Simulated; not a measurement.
# Mg2Re: one candidate structure, part 2 of 3

Where does Mg2Re go from the start given, cadmium chloride type (R-3m, No. 166)?

DFT PBE, scalar-relativistic, plane waves, PAW. Earlier steps stand in the parts before.

**3. Coarse relaxation**

The input, input.yaml:

```yaml
crystal:
  lattice:
    - [1.7222301742, 0.9943300547, 5.2015756949]
    - [-1.7222301742, 0.9943300547, 5.2015756949]
    - [0.0, -1.9886601094, 5.2015756949]
  atoms:
    - { symbol: Mg, position: [0.75, 0.75, 0.75] }
    - { symbol: Mg, position: [0.25, 0.25, 0.25] }
    - { symbol: Re, position: [0.0, 0.0, 0.0] }
basis:
  ecutwfc: 420
kpoints:
  mp_grid: { grid: [6, 6, 6] }
hamiltonian:
  xc: pbe
scf:
  occupations: { method: gaussian, width: 0.1 }
  lower_state_search: "off"
output:
  forces: true
  stress: true
  eigenvalues: true
relax:
  adjacent_minimum: "off"
  f_tol: 0.04
  max_steps: 70
  cell: { stress_tol: 0.4 }
```

The run is started by

```bash
$ dft run input.yaml --threads 1 --pin off --max-ram 2560MiB --backend cpu --events-out ev --progress --plain --runs-dir out
```

Standard output:

```text
Warning: RAYON_NUM_THREADS=1 ignored (pool sized by the plan → 1); use --threads N
basis.fft_grid_basis auto: the FFT boxes are laid along the combinations [[1, 0, -1], [0, 1, -1], [0, 0, 1]] of the cell's own vectors, 3.444, 3.444 and 5.569 Å long. The dense box has 24×24×40 points. Along the cell's own vectors, as sized, it would have 40×40×40, 2.78 times as many. Of the 12 symmetry operations that the crystal satisfies within crystal.symmetry.tolerance (time reversal apart; of a slab, those that keep its plane) the dense box along the cell's own vectors carries 12, and the one as laid loses 8 of those. basis.fft_grid_basis: typed keeps the cell's own vectors: state it where this run's energies or levels are differenced outside the engine with another run's, or held beside a run that keeps those vectors.
Engine: dft, aarch64-unknown-linux-gnu
Pseudopotentials: kind: paw
Pseudopotential: Mg, paw, valence charge 10, recommended cutoff 420 eV (normal), Mg.paw
Pseudopotential: Re, paw, valence charge 15, recommended cutoff 420 eV (normal), Re.paw
Functional definition: PBE
  parameter kappa = 0.804
  parameter beta = 0.06672455060314922
  exchange = pbe_x(kappa = kappa, mu = beta*pi^2/3)
  correlation = pbe_c(beta = beta)
Crystal: 3 atoms, lattice volume = 53.445 Å³
Basis set: ecut = 420 eV, 1037 PW (Γ), FFT grids on a1−a3, a2−a3, a3, exchange–correlation on 48×48×80 points (8 copies of the dense FFT grid, shifted against one another)
Bands: 22, of which v1, the nominal top of the filled ones, is band 18 counted from 1 (17 counted from 0)
Symmetry: 12 space group operations
Space group: R-3m (ITA 166), of the structure as read, at distance tolerance 3.8e-5 Å
k-points: 32 of 216
Non-local potential: Mg, projectors of the file, l = 0: 3, l = 1: 2, l = 2: 1
Non-local potential: Re, projectors of the file, l = 0: 3, l = 1: 2, l = 2: 2, l = 3: 1
PAW form: soft (Blöchl's): semilocal exchange-correlation on the pseudo side does not see the compensation charge
PAW one-centre angular grid: Mg, 110 points (default); XC on 64 Gauss nodes
PAW one-centre angular grid: Re, 590 points (default); XC on 64 Gauss nodes
Initial density: superposition of atomic densities (neutral atoms: chi_scale 0, normalization atom), corrected by the library's trained network
Initial wavefunctions: pseudopotential atomic-orbital guess
Functional: x = pbe(κ = 0.804, μ = 0.2195149727645171), c = pbe(β = 0.06672455060314922)
SCF iter   1: F=—  HF=-14710.537500 eV  |F-HF|=—  |Δ(HF+E_count)|=         —  Δρ=1.13e-2  dr2=1.14e-1  ethr=1.77e-3  ⟨swp⟩=5.1  Hψ=2935  notcnv=0
preconditioner: auto → Kerker (q_TF=auto, 2.542 Å⁻¹)  [metal: Δε(μ)=0.107 eV  Ē_g=5.704 eV  σ=0.100 eV  W_gap=0.47  n_scr=16 (ndim 8)  ℏωp=16.8 eV  f_vac=0.000  D(μ)=2.34/eV (n_scr^D=22)]
SCF iter   2: F=—  HF=-14710.517056 eV  |F-HF|=—  |Δ(HF+E_count)|=   2.04e-2  Δρ=4.18e-3  dr2=1.08e-2  ethr=3.26e-4  ⟨swp⟩=1.2  Hψ=968  notcnv=0
SCF iter   3: F=—  HF=-14710.514942 eV  |F-HF|=—  |Δ(HF+E_count)|=   2.11e-3  Δρ=1.60e-3  dr2=1.66e-3  ethr=3.08e-5  ⟨swp⟩=1.7  Hψ=745  notcnv=0
SCF iter   4: F=—  HF=-14710.514731 eV  |F-HF|=—  |Δ(HF+E_count)|=   2.11e-4  Δρ=4.55e-4  dr2=2.03e-4  ethr=4.73e-6  ⟨swp⟩=1.1  Hψ=700  notcnv=0
SCF iter   5: F=—  HF=-14710.514728 eV  |F-HF|=—  |Δ(HF+E_count)|=   2.72e-6  Δρ=1.58e-4  dr2=1.88e-5  ethr=5.79e-7  ⟨swp⟩=1.2  Hψ=705  notcnv=0
SCF iter   6: F=—  HF=-14710.514718 eV  |F-HF|=—  |Δ(HF+E_count)|=   1.05e-5  Δρ=4.47e-5  dr2=1.31e-6  ethr=5.37e-8  ⟨swp⟩=2.1  Hψ=954  notcnv=0
SCF iter   7: F=-14710.514718 eV  HF=-14710.514718 eV  |F-HF|=2.97e-8  |Δ(HF+E_count)|=   6.79e-9  Δρ=1.48e-5  dr2=8.79e-8  ethr=2.86e-10  ⟨swp⟩=4.2  Hψ=2969  notcnv=0
SCF 1 converged in 7 iterations: F = -14710.514718 eV  dr2 = 8.79e-8
relax step   1: F+E_penalty+E_count = -14710.51471789 eV  Δ(F+E_penalty+E_count) = +0.000e0 eV  max|allowed force component| = 4.637e0 eV/Å  Δτ_max = 0.0000 Å  P = +26.880 GPa  Ω = 53.445 Å³  (7 SCF iters, dr2 threshold 1.00e-7 eV, accepted)
Crystal: 3 atoms, lattice volume = 55.935 Å³
Basis set: ecut = 420 eV, 1085 PW (Γ), FFT grids on a1−a3, a2−a3, a3, exchange–correlation on 48×48×80 points (8 copies of the dense FFT grid, shifted against one another)
Initial density: handed on by an earlier stage of this run
Initial wavefunctions: those handed on with the density
SCF iter   1: F=—  HF=-14712.567088 eV  |F-HF|=—  |Δ(HF+E_count)|=         —  Δρ=3.68e-2  dr2=2.65e0  ethr=3.10e-3  ⟨swp⟩=5.1  Hψ=3012  notcnv=0
preconditioner: auto → Kerker (q_TF=auto, 2.523 Å⁻¹)  [metal: Δε(μ)=0.038 eV  Ē_g=5.137 eV  σ=0.100 eV  W_gap=0.21  n_scr=16 (ndim 8)  ℏωp=16.5 eV  f_vac=0.000  D(μ)=2.81/eV (n_scr^D=28)]
SCF iter   2: F=—  HF=-14712.223561 eV  |F-HF|=—  |Δ(HF+E_count)|=   3.44e-1  Δρ=1.14e-2  dr2=2.92e-1  ethr=3.10e-3  ⟨swp⟩=2.1  Hψ=1109  notcnv=0  defer=3
preconditioner: auto → none  [insulator: Δε(μ)=0.177 eV  Ē_g=5.189 eV  σ=0.100 eV  W_gap=0.78  n_scr=16 (ndim 8)  ℏωp=16.5 eV  f_vac=0.000  D(μ)=1.10/eV (n_scr^D=2)  ε∞_Penn≈11.1]
SCF iter   3: F=—  HF=-14712.155104 eV  |F-HF|=—  |Δ(HF+E_count)|=   6.85e-2  Δρ=3.11e-3  dr2=1.31e-2  ethr=8.33e-4  ⟨swp⟩=2.2  Hψ=1008  notcnv=0  defer=3
SCF iter   4: F=—  HF=-14712.152850 eV  |F-HF|=—  |Δ(HF+E_count)|=   2.25e-3  Δρ=1.15e-3  dr2=5.85e-4  ethr=3.75e-5  ⟨swp⟩=1.3  Hψ=910  notcnv=0  defer=3
SCF iter   5: F=—  HF=-14712.152896 eV  |F-HF|=—  |Δ(HF+E_count)|=   4.59e-5  Δρ=3.84e-4  dr2=1.03e-4  ethr=1.67e-6  ⟨swp⟩=2.2  Hψ=935  notcnv=0  defer=3
SCF iter   6: F=—  HF=-14712.152892 eV  |F-HF|=—  |Δ(HF+E_count)|=   3.50e-6  Δρ=1.28e-4  dr2=1.68e-5  ethr=2.94e-7  ⟨swp⟩=1.0  Hψ=704  notcnv=0  defer=3
SCF iter   7: F=-14712.152890 eV  HF=-14712.152891 eV  |F-HF|=3.54e-8  |Δ(HF+E_count)|=   1.62e-6  Δρ=1.03e-5  dr2=5.59e-8  ethr=8.57e-10  ⟨swp⟩=4.9  Hψ=3029  notcnv=0
SCF 2 converged in 7 iterations: F = -14712.152890 eV  dr2 = 5.59e-8
relax step   2: F+E_penalty+E_count = -14712.15289050 eV  Δ(F+E_penalty+E_count) = -1.638e0 eV  max|allowed force component| = 2.061e0 eV/Å  Δτ_max = 0.1946 Å  P = +8.516 GPa  Ω = 55.935 Å³  energy of the carried Pulay correction = -6.432e-4 eV  (7 SCF iters, dr2 threshold 3.00e-7 eV, accepted)
Crystal: 3 atoms, lattice volume = 55.968 Å³
Basis set: ecut = 420 eV, 1093 PW (Γ), FFT grids on a1−a3, a2−a3, a3, exchange–correlation on 48×48×80 points (8 copies of the dense FFT grid, shifted against one another)
SCF iter   1: F=—  HF=-14712.927934 eV  |F-HF|=—  |Δ(HF+E_count)|=         —  Δρ=2.72e-2  dr2=1.33e0  ethr=3.10e-3  ⟨swp⟩=5.1  Hψ=3035  notcnv=0
preconditioner: auto → Kerker (q_TF=auto, 2.523 Å⁻¹)  [metal: Δε(μ)=0.008 eV  Ē_g=5.053 eV  σ=0.100 eV  W_gap=0.04  n_scr=16 (ndim 8)  ℏωp=16.5 eV  f_vac=0.000  D(μ)=4.55/eV (n_scr^D=48)]
SCF iter   2: F=—  HF=-14712.780981 eV  |F-HF|=—  |Δ(HF+E_count)|=   1.47e-1  Δρ=7.03e-3  dr2=3.85e-2  ethr=3.10e-3  ⟨swp⟩=2.0  Hψ=1077  notcnv=0  defer=3
SCF iter   3: F=—  HF=-14712.774387 eV  |F-HF|=—  |Δ(HF+E_count)|=   6.59e-3  Δρ=3.85e-3  dr2=1.98e-2  ethr=1.10e-4  ⟨swp⟩=1.2  Hψ=712  notcnv=0  defer=5
SCF iter   4: F=—  HF=-14712.769819 eV  |F-HF|=—  |Δ(HF+E_count)|=   4.57e-3  Δρ=7.38e-4  dr2=1.05e-3  ethr=5.65e-5  ⟨swp⟩=2.2  Hψ=951  notcnv=0  defer=5
SCF iter   5: F=—  HF=-14712.769659 eV  |F-HF|=—  |Δ(HF+E_count)|=   1.60e-4  Δρ=2.29e-4  dr2=3.16e-5  ethr=3.00e-6  ⟨swp⟩=1.6  Hψ=741  notcnv=0  defer=5
SCF iter   6: F=—  HF=-14712.769672 eV  |F-HF|=—  |Δ(HF+E_count)|=   1.30e-5  Δρ=8.20e-5  dr2=5.29e-6  ethr=9.02e-8  ⟨swp⟩=2.0  Hψ=1212  notcnv=0  defer=5
SCF iter   7: F=-14712.769672 eV  HF=-14712.769672 eV  |F-HF|=2.68e-8  |Δ(HF+E_count)|=   2.16e-7  Δρ=2.05e-5  dr2=2.56e-7  ethr=8.57e-10  ⟨swp⟩=5.0  Hψ=3037  notcnv=0
SCF 3 converged in 7 iterations: F = -14712.769672 eV  dr2 = 2.56e-7
relax step   3: F+E_penalty+E_count = -14712.76967171 eV  Δ(F+E_penalty+E_count) = -6.168e-1 eV  max|allowed force component| = 5.245e-2 eV/Å  Δτ_max = 0.1422 Å  P = +1.031 GPa  Ω = 55.968 Å³  energy of the carried Pulay correction = -6.514e-4 eV  (7 SCF iters, dr2 threshold 3.00e-7 eV, accepted)
[... from here on, the SCF cycles and remarks between the steps are left out ...]
relax step   4: F+E_penalty+E_count = -14713.04906901 eV  Δ(F+E_penalty+E_count) = -2.794e-1 eV  max|allowed force component| = 1.670e-1 eV/Å  Δτ_max = 0.0142 Å  P = -0.727 GPa  Ω = 55.835 Å³  energy of the carried Pulay correction = -6.180e-4 eV  (7 SCF iters, dr2 threshold 3.00e-7 eV, accepted)
relax step   5: F+E_penalty+E_count = -14713.40741957 eV  Δ(F+E_penalty+E_count) = -3.584e-1 eV  max|allowed force component| = 1.999e-1 eV/Å  Δτ_max = 0.0066 Å  P = -1.589 GPa  Ω = 55.079 Å³  energy of the carried Pulay correction = -4.254e-4 eV  (7 SCF iters, dr2 threshold 3.00e-7 eV, accepted)
relax step   6: F+E_penalty+E_count = -14713.85975030 eV  Δ(F+E_penalty+E_count) = -4.523e-1 eV  max|allowed force component| = 2.563e-2 eV/Å  Δτ_max = 0.0020 Å  P = -1.291 GPa  Ω = 53.607 Å³  energy of the carried Pulay correction = -4.260e-5 eV  (8 SCF iters, dr2 threshold 3.00e-7 eV, accepted)
relax step   7: F+E_penalty+E_count = -14714.25254607 eV  Δ(F+E_penalty+E_count) = -3.928e-1 eV  max|allowed force component| = 1.089e-1 eV/Å  Δτ_max = 0.0180 Å  P = -1.433 GPa  Ω = 52.079 Å³  energy of the carried Pulay correction = +3.658e-4 eV  (7 SCF iters, dr2 threshold 3.00e-7 eV, accepted)
relax step   8: F+E_penalty+E_count = -14714.46523526 eV  Δ(F+E_penalty+E_count) = -2.127e-1 eV  max|allowed force component| = 1.385e-1 eV/Å  Δτ_max = 0.0088 Å  P = +1.367 GPa  Ω = 49.756 Å³  energy of the carried Pulay correction = +1.010e-3 eV  (6 SCF iters, dr2 threshold 3.00e-7 eV, accepted)
relax step   9: F+E_penalty+E_count = -14714.46471723 eV  Δ(F+E_penalty+E_count) = +5.180e-4 eV  max|allowed force component| = 5.139e-2 eV/Å  Δτ_max = 0.0131 Å  P = -2.532 GPa  Ω = 51.051 Å³  energy of the carried Pulay correction = +6.474e-4 eV  (6 SCF iters, dr2 threshold 3.00e-7 eV, rejected (line search))
relax step  10: F+E_penalty+E_count = -14714.47239117 eV  Δ(F+E_penalty+E_count) = -7.156e-3 eV  max|allowed force component| = 1.872e-2 eV/Å  Δτ_max = 0.0126 Å  P = +0.204 GPa  Ω = 50.175 Å³  energy of the carried Pulay correction = +8.917e-4 eV  (7 SCF iters, accepted)
relax step  11: F+E_penalty+E_count = -14714.47245652 eV  Δ(F+E_penalty+E_count) = -6.535e-5 eV  max|allowed force component| = 1.174e-3 eV/Å  Δτ_max = 0.0009 Å  P = -0.018 GPa  Ω = 50.228 Å³  energy of the carried Pulay correction = +8.769e-4 eV  (4 SCF iters, dr2 threshold 3.00e-7 eV, accepted)
relax step  12: F+E_penalty+E_count = -14714.64750966 eV  Δ(F+E_penalty+E_count) = -1.751e-1 eV  max|allowed force component| = 2.905e-3 eV/Å  Δτ_max = 0.0000 Å  P = +3.838 GPa  Ω = 50.228 Å³  stress off target by 1.09e1 GPa  SCF on the basis re-selected at this cell (its energy is not comparable with the rows above)  (7 SCF iters)
relax step  13: F+E_penalty+E_count = -14714.71152487 eV  Δ(F+E_penalty+E_count) = -6.402e-2 eV  max|allowed force component| = 2.355e-2 eV/Å  Δτ_max = 0.0121 Å  P = +1.269 GPa  Ω = 51.473 Å³  energy of the carried Pulay correction = -3.703e-4 eV  (5 SCF iters, dr2 threshold 3.00e-7 eV, accepted)
relax step  14: F+E_penalty+E_count = -14714.72463976 eV  Δ(F+E_penalty+E_count) = -1.311e-2 eV  max|allowed force component| = 1.007e-2 eV/Å  Δτ_max = 0.0063 Å  P = -0.334 GPa  Ω = 52.366 Å³  energy of the carried Pulay correction = -6.291e-4 eV  (5 SCF iters, dr2 threshold 3.00e-7 eV, accepted)
Basis set: ecut = 420 eV, 1027 PW (Γ), FFT grids on a1−a3, a2−a3, a3, exchange–correlation on 40×40×100 points (8 copies of the dense FFT grid, shifted against one another)
iter 1 solved again at ethr=1.93e-8 eV; its pass at ethr=3.10e-3 eV (dr2=6.75e-6 eV) is discarded
SCF iter   1: F=—  HF=-14714.725229 eV  |F-HF|=—  |Δ(HF+E_count)|=         —  Δρ=1.29e-4  dr2=1.09e-6  ethr=1.93e-8  ⟨swp⟩=4.0  Hψ=4681  notcnv=0
preconditioner: auto → Kerker (q_TF=auto, 2.551 Å⁻¹)  [metal: Δε(μ)=0.092 eV  Ē_g=5.634 eV  σ=0.100 eV  W_gap=0.45  n_scr=10 (ndim 8)  ℏωp=17.0 eV  f_vac=0.000  D(μ)=2.20/eV (n_scr^D=18)]
SCF iter   2: F=—  HF=-14714.725282 eV  |F-HF|=—  |Δ(HF+E_count)|=   5.28e-5  Δρ=6.66e-5  dr2=2.54e-7  ethr=3.10e-9  ⟨swp⟩=2.4  Hψ=1233  notcnv=0
SCF iter   3: F=—  HF=-14714.725284 eV  |F-HF|=—  |Δ(HF+E_count)|=   2.11e-6  Δρ=4.94e-6  dr2=9.61e-9  ethr=7.25e-10  ⟨swp⟩=2.0  Hψ=1243  notcnv=0
SCF iter   4: F=-14714.725284 eV  HF=-14714.725284 eV  |F-HF|=5.95e-10  |Δ(HF+E_count)|=   6.64e-9  Δρ=1.24e-6  dr2=1.13e-9  ethr=5.49e-12  ⟨swp⟩=4.8  Hψ=2435  notcnv=0
SCF 15 converged in 4 iterations: F = -14714.725284 eV  dr2 = 1.13e-9
relax step  15: F+E_penalty+E_count = -14714.72528385 eV  Δ(F+E_penalty+E_count) = -6.441e-4 eV  max|allowed force component| = 1.048e-2 eV/Å  Δτ_max = 0.0000 Å  P = -0.334 GPa  Ω = 52.366 Å³  stress off target by 3.55e-1 GPa  SCF on the basis re-selected at this cell (its energy is not comparable with the rows above)  (4 SCF iters)
basis re-selected at this cell: Δ(F+E_penalty+E_count) = -6.441e-4 eV, ΔP = +0.000 GPa vs the last step (what re-selecting the basis moved, of the pressure what is left beyond the Pulay correction that the steps carried, after the strain that the cell walked since its last selection, with what the two solves' SCF thresholds leave and, on support functions, any second-order correction that the steps lacked; it is no measure of the basis error at this ecutwfc). The dense FFT grid was sized anew with the basis: this SCF ran on 20×20×50 points, the steps before it on 20×20×48, so part of this shift can come from that change (see relax.cell in the input reference). This SCF's stress stands 3.55e-1 GPa from its target on what of the cell is left free (relax.cell.stress_tol is 4.00e-1 GPa) and its largest allowed force component is 1.05e-2 eV/Å (relax.f_tol is 4.00e-2 eV/Å): within both
SCF converged after 4 iterations
Free energy (F): -14714.725284 eV
Harris-Foulkes:  -14714.725284 eV  (|F-HF|=5.95e-10)
Internal energy: -14714.714274 eV  (E = F + TS)
E sigma→0 (E₀):  -14714.719779 eV
Entropy (-TS):   -0.011010 eV (-3.670 meV/atom)
Fermi energy:    11.839761 eV
--- Per-component energies (eV) ---
  E_band       = -833.204227
  E_kinetic    = 687.544844
  E_local      = -4257.515259  (includes V_loc(G=0)·N_el)
  E_nonlocal   = 241.245758
  E_hartree    = 1534.263185
  E_xc         = -460.259452
  E_vxc        = -376.759815  (∫ρ·V_xc dr)
  E_paw        = -9242.402198  (= ΣΔE_a)
  E_vpaw       = -196.246301  (= ΣTr[D̂ρ^β])
  E_aug_tail   = -0.000063  (compensation charges beyond the density's cutoff)
  E_ewald      = -3217.591089
  E_smearing   = -0.011010  (= −TS)
  E_closure    = 0.000000  (closes the sum)
  Σ components = -14714.725284   (vs F -14714.725284, Δ=0.00e0)
--- Forces (eV/Å), atoms counted from 1 ---
  atom   1  Mg    -0.00000000     0.00000000    -0.01047906
  atom   2  Mg    -0.00000000    -0.00000000     0.01047906
  atom   3  Re     0.00000000     0.00000000     0.00000000
  max |Σ_I F_I| component: 4.63e-18 eV/Å
--- Stress (GPa, compression-positive) ---
       -0.323218      -0.000000      -0.000000
       -0.000000      -0.323218      -0.000000
       -0.000000      -0.000000      -0.355202
  P = ⅓ Tr σ = -0.3339 GPa (-3.339 kbar)
--- Band table (eV; the first three rows and the last of 32) ---
  k-point 0: bands = ["-67.9915", "-63.5550", "-63.5530", "-30.2915", "-30.2904", "-30.2904", "-30.2884", "-30.2884", "-30.2790", "-29.9303", "-29.4873", "-29.4873", "3.5562", "6.1197", "7.0283", "9.4331", "11.0023", "11.0023", "13.2069", "13.2069", "15.3008", "18.6263"]
  k-point 1: bands = ["-67.9815", "-63.5528", "-63.5511", "-30.3154", "-30.3079", "-30.2952", "-30.2929", "-30.2801", "-30.2737", "-29.9173", "-29.6311", "-29.5219", "4.3594", "6.8452", "7.4813", "9.8364", "10.3956", "11.8205", "12.1317", "12.9384", "16.6618", "18.8730"]
  k-point 2: bands = ["-67.9613", "-63.5483", "-63.5472", "-30.3557", "-30.3459", "-30.3048", "-30.3020", "-30.2706", "-30.2646", "-29.9077", "-29.8898", "-29.5902", "6.3289", "7.8521", "8.2682", "10.3337", "10.9630", "11.9777", "12.4423", "13.9067", "15.6705", "17.2080"]
  k-point 31: bands = ["-67.9915", "-63.5550", "-63.5530", "-30.3121", "-30.2906", "-30.2906", "-30.2881", "-30.2881", "-30.2561", "-29.9326", "-29.4873", "-29.4873", "3.9812", "4.8753", "7.7427", "10.4015", "11.0023", "11.0023", "13.2066", "13.2066", "13.3375", "20.5652"]
--- Relaxed structure (13 steps of the walk, 12 accepted, 2 SCFs on fresh bases) ---
  F+E_penalty+E_count = -14714.72528385 eV   max|allowed force component| = 1.048e-2 eV/Å   (the final SCF, on the basis selected at the relaxed cell)
  cell:  # Å, volume = 52.3657 Å³
    - [1.4417155523671645, 0.8323748622540521, 7.272723024878266]
    - [-1.4417155523671645, 0.8323748622540521, 7.272723024878266]
    - [-3.743747952329215e-35, -1.6647497245081047, 7.272723024878266]
  atoms:
    - { symbol: Mg, position: [0.7725820648814256, 0.7725820648814256, 0.7725820648814256] }
    - { symbol: Mg, position: [0.2274179351185741, 0.2274179351185741, 0.22741793511857408] }
    - { symbol: Re, position: [6.669992239765558e-19, 6.66999223976556e-19, 6.669992239765555e-19] }
```

It took 25 s on 1 thread of Arm Neoverse V2, shared host; peak memory 0.33 GiB.

Relaxation path:

```
step  energy from step 1 (eV/cell)  largest force component (eV/Å)  pressure (GPa)  volume (Å³)
   1                        0.0000                          4.6371           26.88        53.45
   2                       -1.6382                          2.0610            8.52        55.93
   3                       -2.2550                          0.0525            1.03        55.97
   4                       -2.5344                          0.1670           -0.73        55.84
   5                       -2.8927                          0.1999           -1.59        55.08
   6                       -3.3450                          0.0256           -1.29        53.61
   7                       -3.7378                          0.1089           -1.43        52.08
   8                       -3.9505                          0.1385            1.37        49.76
   9                       -3.9500                          0.0514           -2.53        51.05
  10                       -3.9577                          0.0187            0.20        50.18
  11                       -3.9577                          0.0012           -0.02        50.23
  12                       -4.1328                          0.0029            3.84        50.23
  13                       -4.1968                          0.0235            1.27        51.47
  14                       -4.2099                          0.0101           -0.33        52.37
  15                       -4.2106                          0.0105           -0.33        52.37
```

Step 1 is the start. Steps 12, 15 each repeat the geometry before them on a plane-wave basis chosen anew, so the energy can jump there without any move. Step 9 was tried and not accepted.

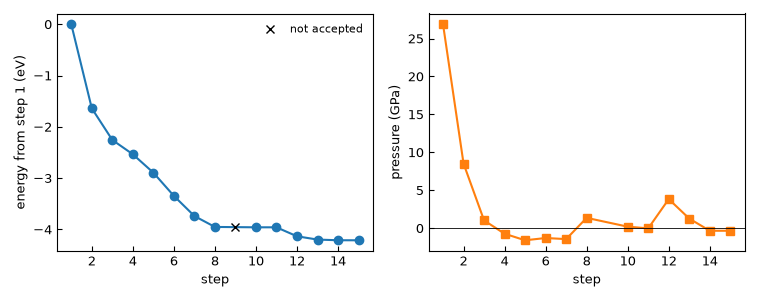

Energy and pressure along the relaxation.

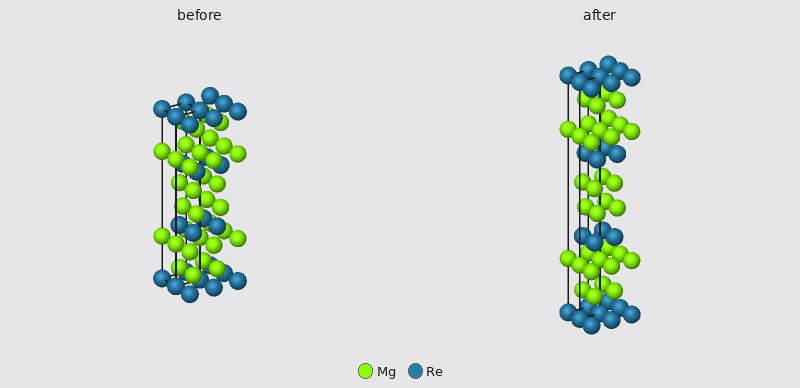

The structure before (left) and after (right) the relaxation, drawn at the same scale.

Lengths and angles in the start's conventional setting:

|  | before | after | change |
| --- | --- | --- | --- |
| a (Å) | 3.444 | 2.883 | -16.3 % |
| b (Å) | 3.444 | 2.883 | -16.3 % |
| c (Å) | 15.605 | 21.818 | +39.8 % |
| volume (Å³/atom) | 17.82 | 17.46 | -2.0 % |
| shortest distance (Å) | 2.376 | 2.848 | +19.9 % |
| space group (0.01 Å) | R-3m | R-3m | same |

The run keeps the 12 symmetry operations of the start, so it could not have lowered the symmetry.

(Part 2 of 3 ends here.)
